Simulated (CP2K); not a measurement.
# Inner-shell spectrum of methylammonium, part 2 of 2

Wanted: line positions and strengths at the C K and N K edges of methylammonium.

CP2K 2026.2; core excitations of methylammonium by linear-response TDDFT with core-valence separation.

So far. Step 4 (GW2X correction, C K edge): Against PBEh(45%) in aug-cc-pVTZ, the leading line moves by +5.87 eV, to 290.04 eV. Step 6 (GW2X correction, N K edge): Against PBEh(45%) in aug-cc-pVTZ, the leading line moves by +4.84 eV, to 406.41 eV.

## 7. Another functional, C K edge

Level of this step: core excitations by linear-response TDDFT with core-valence separation, all-electron GAPW, PBEh(60%) (CP2K).

Changed: functional from PBEh(45%) to PBEh(60%).

run.inp reads:

```
&GLOBAL
  PROJECT mol
  RUN_TYPE ENERGY
  PRINT_LEVEL LOW
  PREFERRED_DIAG_LIBRARY SCALAPACK
&END GLOBAL
&FORCE_EVAL
  &DFT
    BASIS_SET_FILE_NAME EMSL_BASIS_SETS
    POTENTIAL_FILE_NAME POTENTIAL
    AUTO_BASIS RI_XAS MEDIUM
    CHARGE 1
    &MGRID
      CUTOFF 300
      REL_CUTOFF 50
      NGRIDS 5
    &END MGRID
    &QS
      METHOD GAPW
    &END QS
    &POISSON
      PERIODIC NONE
      PSOLVER WAVELET
    &END POISSON
    &SCF
      SCF_GUESS ATOMIC
      EPS_SCF 1.0E-07
      MAX_SCF 60
    &END SCF
    &XC
      &XC_FUNCTIONAL
        &HYB_GGA_XC_PBEH
          _BETA 0.60
        &END HYB_GGA_XC_PBEH
      &END XC_FUNCTIONAL
      &HF
        FRACTION 0.6
        &MEMORY
          MAX_MEMORY 3600
        &END MEMORY
      &END HF
    &END XC
    &XAS_TDP
      &DONOR_STATES
        DEFINE_EXCITED BY_INDEX
        ATOM_LIST 1
        STATE_TYPES 1s
        N_SEARCH 2
        LOCALIZE
      &END DONOR_STATES
      TAMM_DANCOFF T
      N_EXCITED 30
      GRID C 150 200
      &KERNEL
        RI_REGION 3
        &XC_FUNCTIONAL
          &HYB_GGA_XC_PBEH
            _BETA 0.60
          &END HYB_GGA_XC_PBEH
        &END XC_FUNCTIONAL
        &EXACT_EXCHANGE
          FRACTION 0.6
        &END EXACT_EXCHANGE
      &END KERNEL
    &END XAS_TDP
    &LOCALIZE
    &END LOCALIZE
  &END DFT
  &SUBSYS
    &CELL
      ABC 11 11 11
      PERIODIC NONE
    &END CELL
    &TOPOLOGY
      &CENTER_COORDINATES
      &END CENTER_COORDINATES
    &END TOPOLOGY
    &COORD
      C    -0.762023    0.103998   -0.017708
      N     0.738509   -0.099751    0.019047
      H    -1.184818   -0.580256   -0.759163
      H    -0.963600    1.142562   -0.294631
      H    -1.162767   -0.113761    0.976409
      H     0.981338   -1.068691    0.272795
      H     1.189758    0.524030    0.703694
      H     1.163603    0.091869   -0.900444
    &END COORD
    &KIND C
      BASIS_SET aug-cc-pVTZ
      POTENTIAL ALL
    &END KIND
    &KIND N
      BASIS_SET aug-cc-pVTZ
      POTENTIAL ALL
    &END KIND
    &KIND H
      BASIS_SET aug-cc-pVTZ
      POTENTIAL ALL
    &END KIND
  &END SUBSYS
&END FORCE_EVAL
```

The run is started by

```
> OMP_NUM_THREADS=2 cp2k.psmp -i run.inp -o run.out
```

Numbers of over 12 decimals in the logs are rounded to 6 here.

What it wrote:

```text
 [... SCF ...]
 Total energy:                                               -96.161016
 [...]
  # Start of calculations for donor state of type 1s for atom   1 of kind C
    The following localized MO(s) have been associated with the donor state(s)
    based on the overlap with the components of a minimal STO basis:
                                             Spin   MO index     overlap(sum)
                                                1          2          0.99606
    The next best overlap for spin 1 is 0.00000 for MO with index    1
    Mulliken population analysis retricted to the associated MO(s) yields:
                                                  Spin  MO index     charge
                                                     1         2      0.996
    Calculations done:
    First singlet XAS excitation energy (eV):                288.197542
  !===========================================================================!
  !     End of TDDFPT driven X-rays absorption spectroscopy calculations      !
  !===========================================================================!
 ENERGY| Total FORCE_EVAL ( QS ) energy [hartree]            -96.161016
```

The job ended after 51 s (2 threads of Arm Neoverse V2, shared host; peak memory 2.7 GiB; 95 s of CPU time).

Against PBEh(45%) in aug-cc-pVTZ, the leading line moves by +4.03 eV, to 288.20 eV; the strength of C1's goes from 0.0452 to 0.0678. The next line of C1 over the strength cut lies 2.18 eV higher, against 1.58.

## 8. Another functional, N K edge

Changed: functional from PBEh(45%) to PBEh(60%). The orbitals of the earlier run with this functional and basis are copied in, so most of the SCF is skipped.

run.inp reads:

```
&GLOBAL
  PROJECT mol
  RUN_TYPE ENERGY
  PRINT_LEVEL LOW
  PREFERRED_DIAG_LIBRARY SCALAPACK
&END GLOBAL
&FORCE_EVAL
  &DFT
    BASIS_SET_FILE_NAME EMSL_BASIS_SETS
    POTENTIAL_FILE_NAME POTENTIAL
    AUTO_BASIS RI_XAS MEDIUM
    CHARGE 1
    &MGRID
      CUTOFF 300
      REL_CUTOFF 50
      NGRIDS 5
    &END MGRID
    &QS
      METHOD GAPW
    &END QS
    &POISSON
      PERIODIC NONE
      PSOLVER WAVELET
    &END POISSON
    &SCF
      SCF_GUESS RESTART
      EPS_SCF 1.0E-07
      MAX_SCF 60
    &END SCF
    &XC
      &XC_FUNCTIONAL
        &HYB_GGA_XC_PBEH
          _BETA 0.60
        &END HYB_GGA_XC_PBEH
      &END XC_FUNCTIONAL
      &HF
        FRACTION 0.6
        &MEMORY
          MAX_MEMORY 3600
        &END MEMORY
      &END HF
    &END XC
    &XAS_TDP
      &DONOR_STATES
        DEFINE_EXCITED BY_INDEX
        ATOM_LIST 2
        STATE_TYPES 1s
        N_SEARCH 2
        LOCALIZE
      &END DONOR_STATES
      TAMM_DANCOFF T
      N_EXCITED 30
      GRID N 150 200
      &KERNEL
        RI_REGION 3
        &XC_FUNCTIONAL
          &HYB_GGA_XC_PBEH
            _BETA 0.60
          &END HYB_GGA_XC_PBEH
        &END XC_FUNCTIONAL
        &EXACT_EXCHANGE
          FRACTION 0.6
        &END EXACT_EXCHANGE
      &END KERNEL
    &END XAS_TDP
    &LOCALIZE
    &END LOCALIZE
  &END DFT
  &SUBSYS
    &CELL
      ABC 11 11 11
      PERIODIC NONE
    &END CELL
    &TOPOLOGY
      &CENTER_COORDINATES
      &END CENTER_COORDINATES
    &END TOPOLOGY
    &COORD
      C    -0.762023    0.103998   -0.017708
      N     0.738509   -0.099751    0.019047
      H    -1.184818   -0.580256   -0.759163
      H    -0.963600    1.142562   -0.294631
      H    -1.162767   -0.113761    0.976409
      H     0.981338   -1.068691    0.272795
      H     1.189758    0.524030    0.703694
      H     1.163603    0.091869   -0.900444
    &END COORD
    &KIND C
      BASIS_SET aug-cc-pVTZ
      POTENTIAL ALL
    &END KIND
    &KIND N
      BASIS_SET aug-cc-pVTZ
      POTENTIAL ALL
    &END KIND
    &KIND H
      BASIS_SET aug-cc-pVTZ
      POTENTIAL ALL
    &END KIND
  &END SUBSYS
&END FORCE_EVAL
```

What it wrote:

```text
 [... SCF ...]
 Total energy:                                               -96.161016
 [...]
  # Start of calculations for donor state of type 1s for atom   2 of kind N
    The following localized MO(s) have been associated with the donor state(s)
    based on the overlap with the components of a minimal STO basis:
                                             Spin   MO index     overlap(sum)
                                                1          1          0.99742
    The next best overlap for spin 1 is 0.00000 for MO with index    1
    Mulliken population analysis retricted to the associated MO(s) yields:
                                                  Spin  MO index     charge
                                                     1         1      0.998
    Calculations done:
    First singlet XAS excitation energy (eV):                406.078022
  !===========================================================================!
  !     End of TDDFPT driven X-rays absorption spectroscopy calculations      !
  !===========================================================================!
 ENERGY| Total FORCE_EVAL ( QS ) energy [hartree]            -96.161016
```

Wall time 21 s (2 threads); peak memory 2.7 GiB; 38 s of CPU time.

Against PBEh(45%) in aug-cc-pVTZ, the leading line moves by +5.00 eV, to 406.57 eV; the strength of N2's goes from 0.0440 to 0.0530.

## 9. GW2X on another functional, C K edge

Changed: functional from PBEh(45%) to PBEh(60%) and GW2X switched on. The orbitals of the earlier run with this functional and basis are copied in, so most of the SCF is skipped.

run.inp reads:

```
&GLOBAL
  PROJECT mol
  RUN_TYPE ENERGY
  PRINT_LEVEL LOW
  PREFERRED_DIAG_LIBRARY SCALAPACK
&END GLOBAL
&FORCE_EVAL
  &DFT
    BASIS_SET_FILE_NAME EMSL_BASIS_SETS
    POTENTIAL_FILE_NAME POTENTIAL
    AUTO_BASIS RI_XAS MEDIUM
    CHARGE 1
    &MGRID
      CUTOFF 300
      REL_CUTOFF 50
      NGRIDS 5
    &END MGRID
    &QS
      METHOD GAPW
    &END QS
    &POISSON
      PERIODIC NONE
      PSOLVER WAVELET
    &END POISSON
    &SCF
      SCF_GUESS RESTART
      EPS_SCF 1.0E-07
      MAX_SCF 60
    &END SCF
    &XC
      &XC_FUNCTIONAL
        &HYB_GGA_XC_PBEH
          _BETA 0.60
        &END HYB_GGA_XC_PBEH
      &END XC_FUNCTIONAL
      &HF
        FRACTION 0.6
        &MEMORY
          MAX_MEMORY 3600
        &END MEMORY
      &END HF
    &END XC
    &XAS_TDP
      &DONOR_STATES
        DEFINE_EXCITED BY_INDEX
        ATOM_LIST 1
        STATE_TYPES 1s
        N_SEARCH 2
        LOCALIZE
      &END DONOR_STATES
      TAMM_DANCOFF T
      N_EXCITED 30
      GRID C 150 200
      &KERNEL
        RI_REGION 3
        &XC_FUNCTIONAL
          &HYB_GGA_XC_PBEH
            _BETA 0.60
          &END HYB_GGA_XC_PBEH
        &END XC_FUNCTIONAL
        &EXACT_EXCHANGE
          FRACTION 0.6
        &END EXACT_EXCHANGE
      &END KERNEL
      &GW2X
      &END GW2X
    &END XAS_TDP
    &LOCALIZE
    &END LOCALIZE
  &END DFT
  &SUBSYS
    &CELL
      ABC 11 11 11
      PERIODIC NONE
    &END CELL
    &TOPOLOGY
      &CENTER_COORDINATES
      &END CENTER_COORDINATES
    &END TOPOLOGY
    &COORD
      C    -0.762023    0.103998   -0.017708
      N     0.738509   -0.099751    0.019047
      H    -1.184818   -0.580256   -0.759163
      H    -0.963600    1.142562   -0.294631
      H    -1.162767   -0.113761    0.976409
      H     0.981338   -1.068691    0.272795
      H     1.189758    0.524030    0.703694
      H     1.163603    0.091869   -0.900444
    &END COORD
    &KIND C
      BASIS_SET aug-cc-pVTZ
      POTENTIAL ALL
    &END KIND
    &KIND N
      BASIS_SET aug-cc-pVTZ
      POTENTIAL ALL
    &END KIND
    &KIND H
      BASIS_SET aug-cc-pVTZ
      POTENTIAL ALL
    &END KIND
  &END SUBSYS
&END FORCE_EVAL
```

What it wrote:

```text
 [... SCF ...]
 Total energy:                                               -96.161016
 [...]
  # Start of calculations for donor state of type 1s for atom   1 of kind C
    The following localized MO(s) have been associated with the donor state(s)
    based on the overlap with the components of a minimal STO basis:
                                             Spin   MO index     overlap(sum)
                                                1          2          0.99606
[...]
3                        0.006268
      Final GW2X shift for this donor MO (eV):   0.501446
    Calculations done:
    First singlet XAS excitation energy (eV):                288.698987
    Ionization potentials for XPS (GW2X):                    298.872042
  !===========================================================================!
  !     End of TDDFPT driven X-rays absorption spectroscopy calculations      !
  !===========================================================================!
 ENERGY| Total FORCE_EVAL ( QS ) energy [hartree]            -95.614299
```

Wall time 24 s (2 threads); peak memory 3 GiB.

The closing ENERGY line (-95.614 Ha) differs from the SCF total energy (-96.161 Ha); it is printed after the GW2X step and isn't used here.

Against PBEh(45%) in aug-cc-pVTZ, the leading line moves by +4.53 eV, to 288.70 eV. The next line of C1 over the strength cut lies 2.18 eV higher, against 1.58.

| atom | GW2X shift (eV) | core ionisation energy (eV) | leading line (eV) | term value (eV) |
| --- | --- | --- | --- | --- |
| C1 | 0.50 | 298.87 | 288.70 | 10.17 |

## 10. Another basis, N K edge

Changed: basis from aug-cc-pVTZ to pc-1.

run.inp reads:

```
&GLOBAL
  PROJECT mol
  RUN_TYPE ENERGY
  PRINT_LEVEL LOW
  PREFERRED_DIAG_LIBRARY SCALAPACK
&END GLOBAL
&FORCE_EVAL
  &DFT
    BASIS_SET_FILE_NAME EMSL_BASIS_SETS
    POTENTIAL_FILE_NAME POTENTIAL
    AUTO_BASIS RI_XAS MEDIUM
    CHARGE 1
    &MGRID
      CUTOFF 300
      REL_CUTOFF 50
      NGRIDS 5
    &END MGRID
    &QS
      METHOD GAPW
    &END QS
    &POISSON
      PERIODIC NONE
      PSOLVER WAVELET
    &END POISSON
    &SCF
      SCF_GUESS ATOMIC
      EPS_SCF 1.0E-07
      MAX_SCF 60
    &END SCF
    &XC
      &XC_FUNCTIONAL
        &HYB_GGA_XC_PBEH
          _BETA 0.45
        &END HYB_GGA_XC_PBEH
      &END XC_FUNCTIONAL
      &HF
        FRACTION 0.45
        &MEMORY
          MAX_MEMORY 3600
        &END MEMORY
      &END HF
    &END XC
    &XAS_TDP
      &DONOR_STATES
        DEFINE_EXCITED BY_INDEX
        ATOM_LIST 2
        STATE_TYPES 1s
        N_SEARCH 2
        LOCALIZE
      &END DONOR_STATES
      TAMM_DANCOFF T
      N_EXCITED 30
      GRID N 150 200
      &KERNEL
        RI_REGION 3
        &XC_FUNCTIONAL
          &HYB_GGA_XC_PBEH
            _BETA 0.45
          &END HYB_GGA_XC_PBEH
        &END XC_FUNCTIONAL
        &EXACT_EXCHANGE
          FRACTION 0.45
        &END EXACT_EXCHANGE
      &END KERNEL
    &END XAS_TDP
    &LOCALIZE
    &END LOCALIZE
  &END DFT
  &SUBSYS
    &CELL
      ABC 11 11 11
      PERIODIC NONE
    &END CELL
    &TOPOLOGY
      &CENTER_COORDINATES
      &END CENTER_COORDINATES
    &END TOPOLOGY
    &COORD
      C    -0.762023    0.103998   -0.017708
      N     0.738509   -0.099751    0.019047
      H    -1.184818   -0.580256   -0.759163
      H    -0.963600    1.142562   -0.294631
      H    -1.162767   -0.113761    0.976409
      H     0.981338   -1.068691    0.272795
      H     1.189758    0.524030    0.703694
      H     1.163603    0.091869   -0.900444
    &END COORD
    &KIND C
      BASIS_SET pc-1
      POTENTIAL ALL
    &END KIND
    &KIND N
      BASIS_SET pc-1
      POTENTIAL ALL
    &END KIND
    &KIND H
      BASIS_SET pc-1
      POTENTIAL ALL
    &END KIND
  &END SUBSYS
&END FORCE_EVAL
```

What it wrote:

```text
 [... SCF ...]
 Total energy:                                               -96.088826
 [...]
  # Start of calculations for donor state of type 1s for atom   2 of kind N
    The following localized MO(s) have been associated with the donor state(s)
    based on the overlap with the components of a minimal STO basis:
                                             Spin   MO index     overlap(sum)
                                                1          1          0.99918
    The next best overlap for spin 1 is 0.00000 for MO with index    1
    Mulliken population analysis retricted to the associated MO(s) yields:
                                                  Spin  MO index     charge
                                                     1         1      1.000
    Calculations done:
    First singlet XAS excitation energy (eV):                400.700764
  !===========================================================================!
  !     End of TDDFPT driven X-rays absorption spectroscopy calculations      !
  !===========================================================================!
 ENERGY| Total FORCE_EVAL ( QS ) energy [hartree]            -96.088826
```

Wall time 14 s (2 threads); peak memory 0.98 GiB.

Against PBEh(45%) in aug-cc-pVTZ, the leading line moves by +0.05 eV, to 401.62 eV; the strength of N2's goes from 0.0440 to 0.0476.

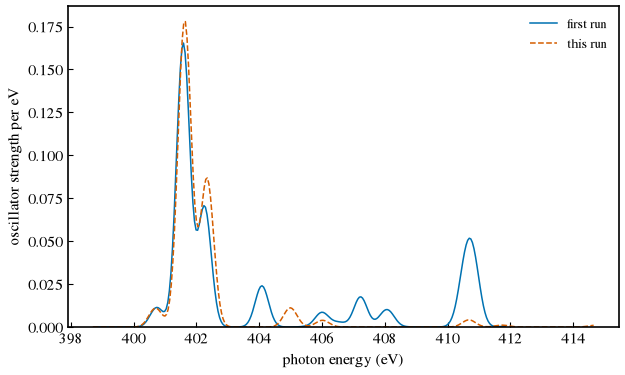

This run beside the first.

## 11. Another basis, C K edge

Changed: basis from aug-cc-pVTZ to pc-2.

run.inp reads:

```
&GLOBAL
  PROJECT mol
  RUN_TYPE ENERGY
  PRINT_LEVEL LOW
  PREFERRED_DIAG_LIBRARY SCALAPACK
&END GLOBAL
&FORCE_EVAL
  &DFT
    BASIS_SET_FILE_NAME EMSL_BASIS_SETS
    POTENTIAL_FILE_NAME POTENTIAL
    AUTO_BASIS RI_XAS MEDIUM
    CHARGE 1
    &MGRID
      CUTOFF 300
      REL_CUTOFF 50
      NGRIDS 5
    &END MGRID
    &QS
      METHOD GAPW
    &END QS
    &POISSON
      PERIODIC NONE
      PSOLVER WAVELET
    &END POISSON
    &SCF
      SCF_GUESS ATOMIC
      EPS_SCF 1.0E-07
      MAX_SCF 60
    &END SCF
    &XC
      &XC_FUNCTIONAL
        &HYB_GGA_XC_PBEH
          _BETA 0.45
        &END HYB_GGA_XC_PBEH
      &END XC_FUNCTIONAL
      &HF
        FRACTION 0.45
        &MEMORY
          MAX_MEMORY 3600
        &END MEMORY
      &END HF
    &END XC
    &XAS_TDP
      &DONOR_STATES
        DEFINE_EXCITED BY_INDEX
        ATOM_LIST 1
        STATE_TYPES 1s
        N_SEARCH 2
        LOCALIZE
      &END DONOR_STATES
      TAMM_DANCOFF T
      N_EXCITED 30
      GRID C 150 200
      &KERNEL
        RI_REGION 3
        &XC_FUNCTIONAL
          &HYB_GGA_XC_PBEH
            _BETA 0.45
          &END HYB_GGA_XC_PBEH
        &END XC_FUNCTIONAL
        &EXACT_EXCHANGE
          FRACTION 0.45
        &END EXACT_EXCHANGE
      &END KERNEL
    &END XAS_TDP
    &LOCALIZE
    &END LOCALIZE
  &END DFT
  &SUBSYS
    &CELL
      ABC 11 11 11
      PERIODIC NONE
    &END CELL
    &TOPOLOGY
      &CENTER_COORDINATES
      &END CENTER_COORDINATES
    &END TOPOLOGY
    &COORD
      C    -0.762023    0.103998   -0.017708
      N     0.738509   -0.099751    0.019047
      H    -1.184818   -0.580256   -0.759163
      H    -0.963600    1.142562   -0.294631
      H    -1.162767   -0.113761    0.976409
      H     0.981338   -1.068691    0.272795
      H     1.189758    0.524030    0.703694
      H     1.163603    0.091869   -0.900444
    &END COORD
    &KIND C
      BASIS_SET pc-2
      POTENTIAL ALL
    &END KIND
    &KIND N
      BASIS_SET pc-2
      POTENTIAL ALL
    &END KIND
    &KIND H
      BASIS_SET pc-2
      POTENTIAL ALL
    &END KIND
  &END SUBSYS
&END FORCE_EVAL
```

What it wrote:

```text
 [... SCF ...]
 Total energy:                                               -96.151948
 [...]
  # Start of calculations for donor state of type 1s for atom   1 of kind C
    The following localized MO(s) have been associated with the donor state(s)
    based on the overlap with the components of a minimal STO basis:
                                             Spin   MO index     overlap(sum)
                                                1          2          0.99779
    The next best overlap for spin 1 is 0.00000 for MO with index    1
    Mulliken population analysis retricted to the associated MO(s) yields:
                                                  Spin  MO index     charge
                                                     1         2      0.998
    Calculations done:
    First singlet XAS excitation energy (eV):                284.137306
  !===========================================================================!
  !     End of TDDFPT driven X-rays absorption spectroscopy calculations      !
  !===========================================================================!
 ENERGY| Total FORCE_EVAL ( QS ) energy [hartree]            -96.151948
```

Run time: 25 s. Hardware: 2 threads; peak memory 1.3 GiB; 43 s of CPU time.

Against PBEh(45%) in aug-cc-pVTZ, the leading line moves by -0.03 eV, to 284.14 eV.

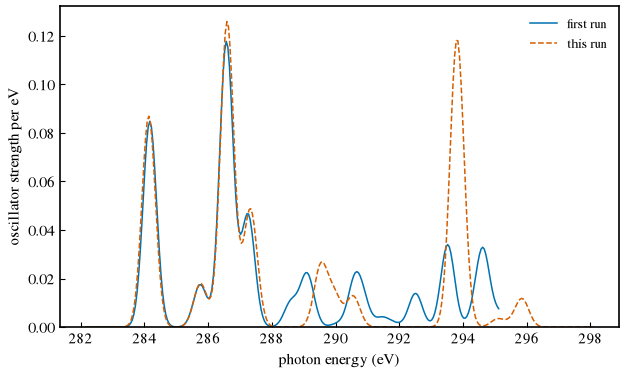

This run beside the first.

## 12. The C K edge level by level

| level | exact exchange (%) | C1 (eV) |
| --- | --- | --- |
| PBEh(45%) | 45 | 284.17 |
| PBEh(60%) | 60 | 288.20 |
| PBEh(45%) + GW2X | 45 | 290.04 |
| PBEh(60%) + GW2X | 60 | 288.70 |

Leading lines.

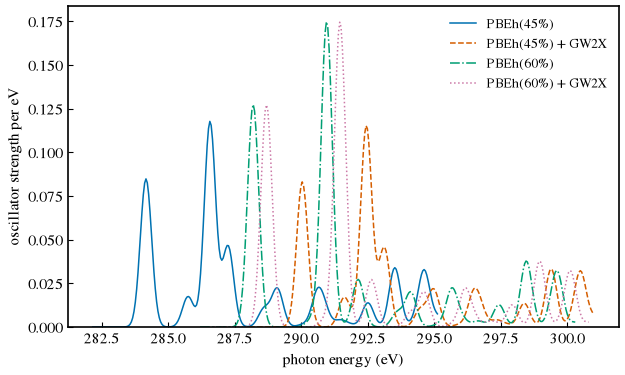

The spectrum at each level.

## 13. The N K edge level by level

| level | exact exchange (%) | N2 (eV) |
| --- | --- | --- |
| PBEh(45%) | 45 | 401.57* |
| PBEh(60%) | 60 | 406.57* |
| PBEh(45%) + GW2X | 45 | 406.41* |

Leading lines; a star marks one with a weaker line over the strength cut below it.

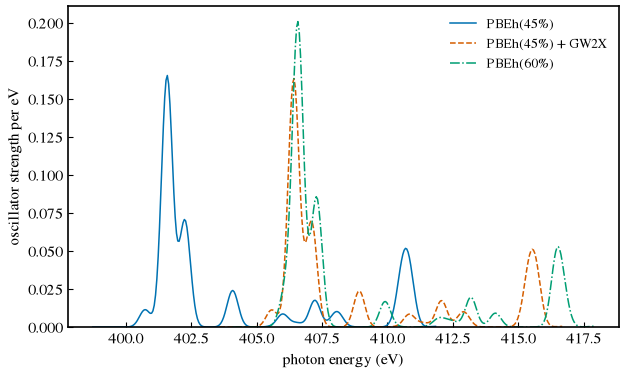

The spectrum at each level.

## 14. Outcome

| Property | Result |
| --- | --- |
| C 1s ionisation energy, PBEh(45%) + GW2X | C1 298.68 eV |
| N 1s ionisation energy, PBEh(45%) + GW2X | N2 414.47 eV |
| C K edge, leading lines, PBEh(45%) + GW2X | C1 290.04 eV |
| N K edge, leading lines, PBEh(45%) + GW2X | N2 406.41 eV |

In words: With GW2X the ionisation energy of C1 follows the functional less (298.68 and 298.87 eV) than the term value does (8.64 and 10.17 eV). At the C K edge the leading line of C1 moves from 284.2 eV (PBEh(45%)) to 288.2 eV (PBEh(60%)); with GW2X it lies at 290.0 eV (PBEh(45%)) and 288.7 eV (PBEh(60%)). Lines are vertical, at one geometry, with no vibrational structure. GW2X ionisation energies and lines can be off by 1 to 2 eV either way, and a good line position may hide errors that cancel. These values hold no scalar relativity, about 0.1 eV for C 1s. Rydberg lines, and the discretised continuum above threshold, depend on the basis and the box. The ion (charge +1) is isolated, with no counter-ion or solvent.

[Banner, clock and machine lines of the logs are left out without a mark of their own.]

[Logs are printed without paths, hosts, clocks, repeated set-up lines and the standing remarks that a program may print on its own settings, such as how far it seeks lower states.]

[Hosts, paths, dates, database ids (printed as entryN), source tags and the programs' standing remarks are cut or masked in the printed files.]
